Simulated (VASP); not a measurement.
# Run report: CF$_{4}$, geometry relaxation (part 2 of 2)

The same run, continued: CF$_{4}$ (5 atoms in the cell); Kohn-Sham DFT of a periodic cell, PBE with D3(BJ), VASP PAW PBE potentials, recommended, no spin polarisation (VASP 6.6.1); cutoff 400 eV, 1×1×1 k-mesh, Gaussian smearing of 0.01 eV. 

Geometry of the input (Å; fractional positions):
```
12.5430  0.0000  0.0000
0.0000  13.0430  0.0000
0.0000  0.0000  13.5430
C  0.5000  0.5038  0.5000
F  0.4129  0.4706  0.4567
F  0.4808  0.5199  0.5941
F  0.5758  0.4349  0.4909
F  0.5306  0.5899  0.4584
```

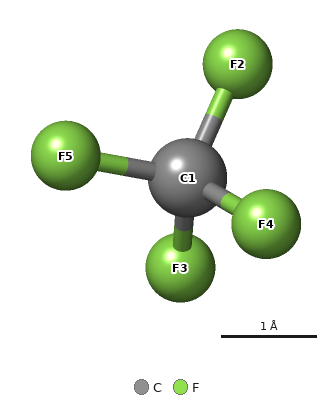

Figure 1. The geometry at step 1 of the log (ball-and-stick view of the molecule without its box, seen at a tilt; atoms are numbered from 1 in the order of the input).

Parts of OUTCAR, continued
```
   k-points           NKPTS =      1   k-points in BZ     NKDIM =      1   number of bands    NBANDS=     20
   number of dos      NEDOS =    301   number of ions     NIONS =      5
   total plane-waves  NPLWV = 680400
   dimension x,y,z NGX =    84 NGY =   90 NGZ =   90
   dimension x,y,z NGXF=   168 NGYF=  180 NGZF=  180
   ions per type =               1   4
   NGX,Y,Z   is equivalent  to a cutoff of  11.13, 11.47, 11.05 a.u.
   NGXF,Y,Z  is equivalent  to a cutoff of  22.27, 22.94, 22.10 a.u.
 SYSTEM =  unknown system
   PREC   = accura    normal or accurate (medium, high low for compatibility)
   ISTART =      0    job   : 0-new  1-cont  2-samecut
   ICHARG =      2    charge: 1-file 2-atom 10-const
   ISPIN  =      1    spin polarized calculation?
   LNONCOLLINEAR =      F non collinear calculations
   LSORBIT =      F    spin-orbit coupling
   LASPH  =      T    aspherical Exc in radial PAW
   ENCUT  =  400.0 eV  29.40 Ry    5.42 a.u.  20.45 21.27 22.09*2*pi/ulx,y,z
   NELM   =    100;   NELMIN=  2; NELMDL= -5     # of ELM steps
   EDIFF  = 0.1E-05   stopping-criterion for ELM
   LREAL  =      F    real-space projection
   EDIFFG = -.3E-01   stopping-criterion for IOM
   NSW    =    120    number of steps for IOM
   IBRION =      2    ionic relax: 0-MD 1-quasi-New 2-CG
   NFREE  =      1    steps in history (QN), initial steepest desc. (CG)
   ISIF   =      2    stress and relaxation
   ISYM   =      0    0-nonsym 1-usesym 2-fastsym
   POTIM  = 0.5000    time-step for ionic-motion
   TEBEG  =    0.0;   TEEND  =   0.0 temperature during run
   PSTRESS=    0.0 pullay stress
   NELECT =      32.0000    total number of electrons
   NUPDOWN=      -1.0000    fix difference up-down
   EMIN   =  10.00;   EMAX   =-10.00  energy-range for DOS
   EFERMI =   0.00;   METHOD = LEGACY
   ISMEAR =     0;   SIGMA  =   0.01  broadening in eV -4-tet -1-fermi 0-gaus
   EFERMI_NEDOS =   21; number of points for ismear=-14 and -15
   IALGO  =     68    algorithm
   IMIX   =      4    mixing-type and parameters
     AMIX     =   0.40;   BMIX     =  1.00
     AMIX_MAG =   1.60;   BMIX_MAG =  1.00
  volume/ion in A,a.u.               =     443.12      2990.35
  Fermi-wavevector in a.u.,A,eV,Ry     =   0.398682  0.753399  2.162607  0.158947
  Thomas-Fermi vector in A             =   1.346378
   LORBIT       =      0    0 simple, 1 ext, 2 COOP (PROOUT), +10 PAW based schemes
   GGA     = PE    functional components
   LHFCALC =     F    Hartree Fock is set to
   AEXX    =    0.0000 exact exchange contribution
   IVDW    =    12    specifies the selected vdW correction
   LEPSILON=     F    determine dielectric tensor
   LRPA    =     F    only Hartree local field effects (RPA)
 conjugate gradient relaxation of ions
 non-spin polarized calculation
 RMM-DIIS sequential band-by-band and
 Gauss-broadening in eV      SIGMA  =   0.01
  energy-cutoff  :      400.00
  volume of cell :     2215.62
 maximum number of plane-waves:     20128
 NGX is ok and might be reduce to    84
   NGX = 41   NGY = 43   NGZ = 45

--------------------------------------- Ionic step        1  -------------------------------------------

 number of electron      32.0000015 magnetization

 Free energy of the ion-electron system (eV)
  ---------------------------------------------------
  ext. energy  EPLUGINS =         0.00000000
  ---------------------------------------------------
  free energy    TOTEN  =       -25.57276077 eV

  energy without entropy =      -25.57276077  energy(sigma->0) =      -25.57276077

------------------------ aborting loop because EDIFF is reached ----------------------------------------

 Edisp (eV)   -0.04900

 E8    (eV) :    -0.0137

  FORCE on cell =-STRESS in cart. coord.  units (eV):
  Direction    XX          YY          ZZ          XY          YZ          ZX
  --------------------------------------------------------------------------------------
  -------------------------------------------------------------------------------------
  Total      -1.56923    -1.62577    -1.60858     0.00049     0.00049    -0.00016
  in kB      -1.13476    -1.17564    -1.16321     0.00036     0.00036    -0.00012
  external pressure =       -1.16 kB  Pullay stress =        0.00 kB

 VOLUME and BASIS-vectors are now :
 -----------------------------------------------------------------------------
  energy-cutoff  :      400.00
  volume of cell :     2215.62
      direct lattice vectors                 reciprocal lattice vectors
    12.543014929  0.000000000  0.000000000     0.079725649  0.000000000  0.000000000
     0.000000000 13.043014929  0.000000000     0.000000000  0.076669390  0.000000000
     0.000000000  0.000000000 13.543014929     0.000000000  0.000000000  0.073838802

 POSITION                                       TOTAL-FORCE (eV/Angst)
 -----------------------------------------------------------------------------------
      6.27151      6.57151      6.77151        -0.001273      0.002810     -0.000473
      5.17875      6.13754      6.18478        -1.486650     -0.594428     -0.798842
      6.03051      6.78140      8.04609        -0.327979      0.284769      1.736512
      7.22177      5.67242      6.64767         1.292139     -1.225212     -0.169238
      6.65500      7.69467      6.20749         0.523764      1.532061     -0.767959
 -----------------------------------------------------------------------------------
    total drift:                                0.001105     -0.001087      0.001535

  FREE ENERGIE OF THE ION-ELECTRON SYSTEM (eV)
  ---------------------------------------------------
  free  energy   TOTEN  =       -25.6217598345 eV

  energy  without entropy=      -25.6217598345  energy(sigma->0) =      -25.62175983

--------------------------------------- Ionic step        2  -------------------------------------------

 number of electron      32.0000031 magnetization

------------------------ aborting loop because EDIFF is reached ----------------------------------------

 Edisp (eV)   -0.04830

 E8    (eV) :    -0.0136

  FORCE on cell =-STRESS in cart. coord.  units (eV):
  Direction    XX          YY          ZZ          XY          YZ          ZX
  --------------------------------------------------------------------------------------
  -------------------------------------------------------------------------------------
  Total      -9.25360    -9.31141    -9.28847    -0.00213     0.00083     0.00135
  in kB      -6.69154    -6.73334    -6.71675    -0.00154     0.00060     0.00097
  external pressure =       -6.71 kB  Pullay stress =        0.00 kB

 VOLUME and BASIS-vectors are now :
 -----------------------------------------------------------------------------
  energy-cutoff  :      400.00
  volume of cell :     2215.62
      direct lattice vectors                 reciprocal lattice vectors
    12.543014929  0.000000000  0.000000000     0.079725649  0.000000000  0.000000000
     0.000000000 13.043014929  0.000000000     0.000000000  0.076669390  0.000000000
     0.000000000  0.000000000 13.543014929     0.000000000  0.000000000  0.073838802

 POSITION                                       TOTAL-FORCE (eV/Angst)
 -----------------------------------------------------------------------------------
      6.27151      6.57151      6.77151         0.001129      0.001365     -0.000049
      5.10703      6.10886      6.14624         2.046283      0.815151      1.097889
      6.01469      6.79514      8.12986         0.451594     -0.395256     -2.387069
      7.28410      5.61331      6.63951        -1.779573      1.684298      0.232108
      6.68027      7.76859      6.17044        -0.719433     -2.105558      1.057121
 -----------------------------------------------------------------------------------
    total drift:                               -0.000151      0.000419      0.000315

  FREE ENERGIE OF THE ION-ELECTRON SYSTEM (eV)
  ---------------------------------------------------
  free  energy   TOTEN  =       -25.4340272925 eV

  energy  without entropy=      -25.4340272925  energy(sigma->0) =      -25.43402729

--------------------------------------- Ionic step        3  -------------------------------------------

 number of electron      32.0000008 magnetization

 Free energy of the ion-electron system (eV)
  ---------------------------------------------------
  ext. energy  EPLUGINS =         0.00000000
  ---------------------------------------------------
  free energy    TOTEN  =       -25.67842972 eV

  energy without entropy =      -25.67842972  energy(sigma->0) =      -25.67842972

 E-fermi : -10.2926     XC(G=0):  -0.4973     alpha+bet : -0.1617

 val. band max:      -10.3431529274   @ k =   0.0000   0.0000   0.0000
 cond. band min:      -0.4046741952   @ k =   0.0000   0.0000   0.0000
 fundamental gap:      9.9384787322
 Fermi energy:       -10.2926119075

 k-point     1 :       0.0000    0.0000    0.0000
  band No.  band energies     occupation
      1     -34.5265      2.00000
      2     -31.6687      2.00000
      3     -31.6687      2.00000
      4     -31.6684      2.00000
      5     -18.1527      2.00000
      6     -15.7009      2.00000
      7     -15.7008      2.00000
      8     -15.7007      2.00000
      9     -12.0477      2.00000
     10     -12.0474      2.00000
     11     -11.5537      2.00000
     12     -11.5535      2.00000
     13     -11.5533      2.00000
     14     -10.3436      2.00000
     15     -10.3434      2.00000
     16     -10.3432      2.00000
     17      -0.4047      0.00000
     18       0.4434      0.00000
     19       0.6107      0.00000
     20       0.6546      0.00000

------------------------ aborting loop because EDIFF is reached ----------------------------------------

 Edisp (eV)   -0.04878

 E8    (eV) :    -0.0137

  FORCE on cell =-STRESS in cart. coord.  units (eV):
  Direction    XX          YY          ZZ          XY          YZ          ZX
  --------------------------------------------------------------------------------------
  -------------------------------------------------------------------------------------
  Total      -4.65201    -4.71332    -4.69543    -0.00065     0.00078     0.00017
  in kB      -3.36400    -3.40834    -3.39540    -0.00047     0.00056     0.00012
  external pressure =       -3.39 kB  Pullay stress =        0.00 kB

 VOLUME and BASIS-vectors are now :
 -----------------------------------------------------------------------------
  energy-cutoff  :      400.00
  volume of cell :     2215.62
      direct lattice vectors                 reciprocal lattice vectors
    12.543014929  0.000000000  0.000000000     0.079725649  0.000000000  0.000000000
     0.000000000 13.043014929  0.000000000     0.000000000  0.076669390  0.000000000
     0.000000000  0.000000000 13.543014929     0.000000000  0.000000000  0.073838802

 POSITION                                       TOTAL-FORCE (eV/Angst)
 -----------------------------------------------------------------------------------
      6.27151      6.57151      6.77151        -0.000322      0.003311     -0.000337
      5.15336      6.12739      6.17114         0.003664      0.000092      0.001489
      6.02491      6.78627      8.07574         0.000873     -0.001749     -0.005885
      7.24383      5.65149      6.64478        -0.003526      0.003296      0.001876
      6.66395      7.72084      6.19437        -0.000690     -0.004950      0.002857
 -----------------------------------------------------------------------------------
    total drift:                               -0.000341     -0.002430      0.001332

  FREE ENERGIE OF THE ION-ELECTRON SYSTEM (eV)
  ---------------------------------------------------
  free  energy   TOTEN  =       -25.7272054789 eV

  energy  without entropy=      -25.7272054789  energy(sigma->0) =      -25.72720548

 reached required accuracy - stopping structural energy minimisation
```

CONTCAR
```
CF4
   1.00000000000000
    12.5430149287999999    0.0000000000000000    0.0000000000000000
     0.0000000000000000   13.0430149287999999    0.0000000000000000
     0.0000000000000000    0.0000000000000000   13.5430149287999999
  C               F
     1     4
Selective dynamics
Direct
     0.4999999938000030    0.5038334516000020    0.5000000197999981   F   F   F
     0.4108550892852712    0.4697829931282892    0.4556695974732451   T   T   T
     0.4803397291935710    0.5202988281108399    0.5963033369459901   T   T   T
     0.5775192671164548    0.4332963787055970    0.4906425863438669   T   T   T
     0.5312876541221038    0.5919520167732998    0.4573850555596225   T   T   T

  0.00000000E+00  0.00000000E+00  0.00000000E+00
  0.00000000E+00  0.00000000E+00  0.00000000E+00
  0.00000000E+00  0.00000000E+00  0.00000000E+00
  0.00000000E+00  0.00000000E+00  0.00000000E+00
  0.00000000E+00  0.00000000E+00  0.00000000E+00
```

Trajectory as extended XYZ (Å, eV, eV/Å), 3 frames, from step=0 to step=2
```
5
Lattice="12.5430 0.0000 0.0000 0.0000 13.0430 0.0000 0.0000 0.0000 13.5430" Properties=species:S:1:pos:R:3:forces:R:3 step=0 energy=-25.62176
C     6.2715    6.5715    6.7715   -0.0013   0.0028  -0.0005
F     5.1788    6.1375    6.1848   -1.4867  -0.5944  -0.7988
F     6.0305    6.7814    8.0461   -0.3280   0.2848   1.7365
F     7.2218    5.6724    6.6477    1.2921  -1.2252  -0.1692
F     6.6550    7.6947    6.2075    0.5238   1.5321  -0.7680
5
Lattice="12.5430 0.0000 0.0000 0.0000 13.0430 0.0000 0.0000 0.0000 13.5430" Properties=species:S:1:pos:R:3:forces:R:3 step=1 energy=-25.43403
C     6.2715    6.5715    6.7715    0.0011   0.0014   0.0000
F     5.1070    6.1089    6.1462    2.0463   0.8152   1.0979
F     6.0147    6.7951    8.1299    0.4516  -0.3953  -2.3871
F     7.2841    5.6133    6.6395   -1.7796   1.6843   0.2321
F     6.6803    7.7686    6.1704   -0.7194  -2.1056   1.0571
5
Lattice="12.5430 0.0000 0.0000 0.0000 13.0430 0.0000 0.0000 0.0000 13.5430" Properties=species:S:1:pos:R:3:forces:R:3 step=2 energy=-25.72721
C     6.2715    6.5715    6.7715   -0.0003   0.0033  -0.0003
F     5.1534    6.1274    6.1711    0.0037   0.0001   0.0015
F     6.0249    6.7863    8.0757    0.0009  -0.0017  -0.0059
F     7.2438    5.6515    6.6448   -0.0035   0.0033   0.0019
F     6.6639    7.7208    6.1944   -0.0007  -0.0049   0.0029
```

Cost: the PBE+D3(BJ) relaxation behind this (5 atoms in its input) took 78 s (wall time) on 4 MPI ranks of Intel Xeon 6975P-C (Granite Rapids). The command was `mpirun -np 4 vasp_gam > vasp.out`. The host was shared, so the time is rough.
